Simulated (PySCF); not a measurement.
## Two runs on CH4BClO

System: CH4BClO, SMILES COBCl.
Method of run 1: GIAO BHandHLYP/pcSseg-1 NMR shielding, non-relativistic, gas phase (PySCF 2.14.0).

The geometry comes from this level: PBE0-D3(BJ)/def2-SVP. Text and figures count atoms from 1; the logs count them from 0 in places.

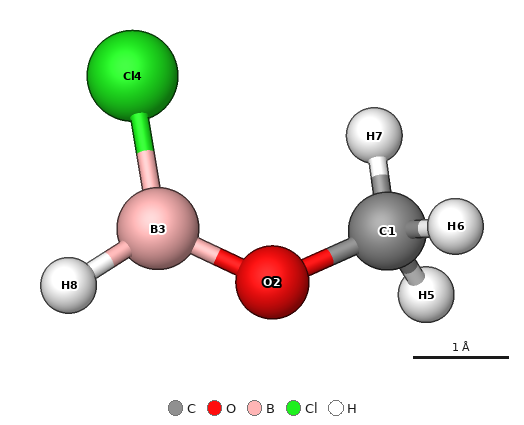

**Figure 1.** The structure as given in the input (ball-and-stick view, seen at a tilt; atoms are numbered from 1 in the order of the input).

### The input, run 1
```
{"job": {"kind": "nmr", "xc": "BHandHLYP", "basis": "pcSseg-1", "pop": false}, "charge": 0, "multiplicity": 1}
C     -1.087655     0.022657    -0.085601
O      0.075732     0.698432    -0.501771
B      1.318533     0.218250    -0.527167
Cl     1.708145    -1.432732    -0.010092
H     -1.794321    -0.017128    -0.927390
H     -1.551973     0.590888     0.733497
H     -0.867647    -0.999492     0.255933
H      2.208244     0.928538    -0.914187
```

The first line tells a small driver script what to run in PySCF; the rest is the geometry in Å.

Launched with:
```bash
OMP_NUM_THREADS=1 python <driver script> task.json out
```

Hardware: 1 CPU thread, shared host.

### Output (run 1)
```
coarse grid: 7368 points
cycle   1  E = -600.6748199000  dE =  4.091e-01  |g| = 5.277e-01  |ddm| = 2.239e+00
cycle   2  E = -600.6655812785  dE =  9.239e-03  |g| = 6.084e-01  |ddm| = 6.364e-01
cycle   3  E = -600.7292625978  dE = -6.368e-02  |g| = 5.633e-02  |ddm| = 3.506e-01
cycle   4  E = -600.7298427998  dE = -5.802e-04  |g| = 2.378e-02  |ddm| = 6.371e-02
cycle   5  E = -600.7299738402  dE = -1.310e-04  |g| = 2.537e-03  |ddm| = 2.350e-02
cycle   6  E = -600.7299756417  dE = -1.801e-06  |g| = 5.518e-04  |ddm| = 3.473e-03
final grid: 66864 points
cycle   7  E = -600.7524959194  dE = -9.583e-06  |g| = 2.092e-03  |ddm| = 6.843e-03
cycle   8  E = -600.7524962466  dE = -3.272e-07  |g| = 1.768e-03  |ddm| = 2.343e-03
cycle   9  E = -600.7524968671  dE = -6.204e-07  |g| = 1.841e-04  |ddm| = 1.035e-03
cycle  10  E = -600.7524968714  dE = -4.337e-09  |g| = 1.186e-04  |ddm| = 1.799e-04
cycle  11  E = -600.7524968740  dE = -2.558e-09  |g| = 1.045e-05  |ddm| = 7.720e-05
cycle  12  E = -600.7524968740  dE = -2.672e-11  |g| = 3.751e-06  |ddm| = 1.203e-05
converged SCF energy = -600.7524968740

GIAO shielding tensors (ppm)
atom      isotropic    diamagn.    paramagn.     s11        s22        s33       span
  0 C      131.558     244.035    -112.477    102.512    113.170    178.991     76.479
  1 O      177.631     393.488    -215.857     -6.958    183.929    355.921    362.880
  2 B       66.701     193.134    -126.432     51.533     58.218     90.353     38.820
  3 Cl     818.762    1149.236    -330.473    524.985    937.456    993.846    468.860
  4 H       27.799      28.175      -0.376     24.027     25.656     33.714      9.687
  5 H       27.792      28.561      -0.770     24.002     25.679     33.693      9.691
  6 H       26.900      29.779      -2.879     22.033     28.004     30.663      8.630
  7 H       26.438      28.148      -1.710     22.869     25.783     30.661      7.793
```

The input of run 2 differs as follows (lines with − go, lines with + come):
```diff
-C     -1.087655     0.022657    -0.085601
-O      0.075732     0.698432    -0.501771
-B      1.318533     0.218250    -0.527167
-Cl     1.708145    -1.432732    -0.010092
-H     -1.794321    -0.017128    -0.927390
-H     -1.551973     0.590888     0.733497
-H     -0.867647    -0.999492     0.255933
-H      2.208244     0.928538    -0.914187
+C     -1.125237     0.187513     0.245020
+O     -0.021022    -0.135498    -0.539641
+B      1.307002    -0.122225    -0.436588
+Cl     2.162526    -1.577025     0.106247
+H     -2.036236    -0.125949    -0.283368
+H     -1.182603     1.274440     0.427302
+H     -1.089165    -0.335560     1.215271
+H      1.984734     0.834304    -0.734244
```

Predict how the results change.

With the same method and basis, run 2 lies 11.1 kcal/mol higher. The HOMO goes from −10.22 to −9.76 eV. The LUMO goes from 0.85 to 0.31 eV. The dipole moment goes from 1.86 to 2.68 D. Of all shieldings, the largest change is that of Cl4, by −87.6 ppm. The number of SCF iterations is the same.

### Output (run 2)
```
coarse grid: 7368 points
cycle   1  E = -600.6529783432  dE =  4.249e-01  |g| = 5.530e-01  |ddm| = 2.244e+00
cycle   2  E = -600.6449441584  dE =  8.034e-03  |g| = 6.250e-01  |ddm| = 7.178e-01
cycle   3  E = -600.7119099180  dE = -6.697e-02  |g| = 5.364e-02  |ddm| = 4.092e-01
cycle   4  E = -600.7124242512  dE = -5.143e-04  |g| = 2.503e-02  |ddm| = 6.721e-02
cycle   5  E = -600.7125719201  dE = -1.477e-04  |g| = 2.189e-03  |ddm| = 2.450e-02
cycle   6  E = -600.7125732217  dE = -1.302e-06  |g| = 6.437e-04  |ddm| = 2.922e-03
final grid: 66864 points
cycle   7  E = -600.7348351688  dE = -9.416e-06  |g| = 2.271e-03  |ddm| = 6.740e-03
cycle   8  E = -600.7348356229  dE = -4.542e-07  |g| = 1.814e-03  |ddm| = 2.570e-03
cycle   9  E = -600.7348363462  dE = -7.232e-07  |g| = 9.078e-05  |ddm| = 1.120e-03
cycle  10  E = -600.7348363474  dE = -1.258e-09  |g| = 7.772e-05  |ddm| = 1.335e-04
cycle  11  E = -600.7348363485  dE = -1.110e-09  |g| = 1.092e-05  |ddm| = 5.977e-05
cycle  12  E = -600.7348363486  dE = -2.626e-11  |g| = 4.445e-06  |ddm| = 1.141e-05
converged SCF energy = -600.7348363486

GIAO shielding tensors (ppm)
atom      isotropic    diamagn.    paramagn.     s11        s22        s33       span
  0 C      131.465     241.281    -109.816    106.881    107.327    180.186     73.305
  1 O      220.693     397.926    -177.233    104.889    171.168    386.021    281.133
  2 B       62.791     192.168    -129.377     46.117     50.705     91.552     45.435
  3 Cl     731.153    1148.672    -417.520    394.971    874.633    923.854    528.884
  4 H       27.287      27.572      -0.284     23.842     25.381     32.639      8.797
  5 H       27.440      28.188      -0.748     23.476     25.527     33.316      9.840
  6 H       27.566      28.536      -0.970     23.299     26.156     33.244      9.945
  7 H       26.228      28.486      -2.259     23.057     25.564     30.061      7.004
```

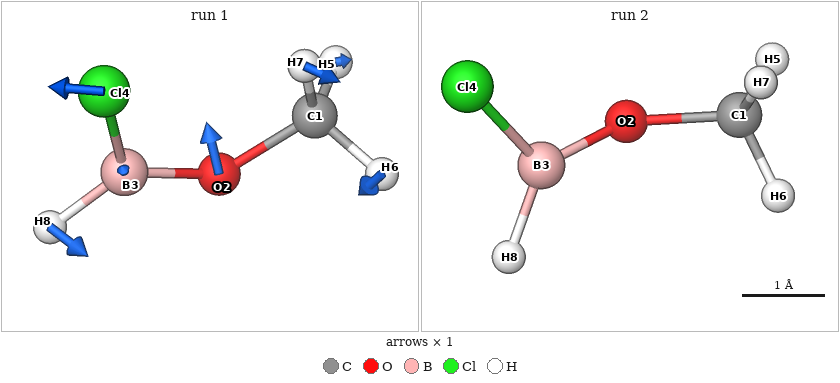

**Figure 2.** The two input geometries at one scale (ball-and-stick view, seen at a tilt). The blue arrows on the first give the shifts of the atoms after the best rigid fit, at true length. The atom that moves furthest after the best rigid fit is Cl4 (0.72 Å). Largest moves by element: Cl 0.72 Å, O 0.67 Å, H 0.66 Å, B 0.13 Å, C 0.07 Å. Among the contacts that change: C1–O2 1.408 → 1.393 Å, B3–H8 1.202 → 1.209 Å.

### The two runs side by side

| quantity | run 1 | run 2 |
| --- | --- | --- |
| outcome | converged | converged |
| total energy (hartree) | −600.752497 | −600.734836 |
| HOMO (eV) | −10.22 | −9.76 |
| LUMO (eV) | 0.85 | 0.31 |
| dipole moment (D) | 1.86 | 2.68 |
| shielding of O2 (ppm) | 177.6 | 220.7 |
| shielding of B3 (ppm) | 66.7 | 62.8 |
| shielding of Cl4 (ppm) | 818.8 | 731.2 |
| shielding of H5 (ppm) | 27.8 | 27.3 |
| shielding of H6 (ppm) | 27.8 | 27.4 |
| shielding of H7 (ppm) | 26.9 | 27.6 |
| shielding of H8 (ppm) | 26.4 | 26.2 |
| SCF iterations | 12 | 12 |
| basis functions | 95 | 95 |
| wall time (shared host) | 3.4 s | 3.4 s |

Hardware used for the timed runs behind this: one thread of Intel Xeon Platinum 8375C. The machines were shared with other jobs.
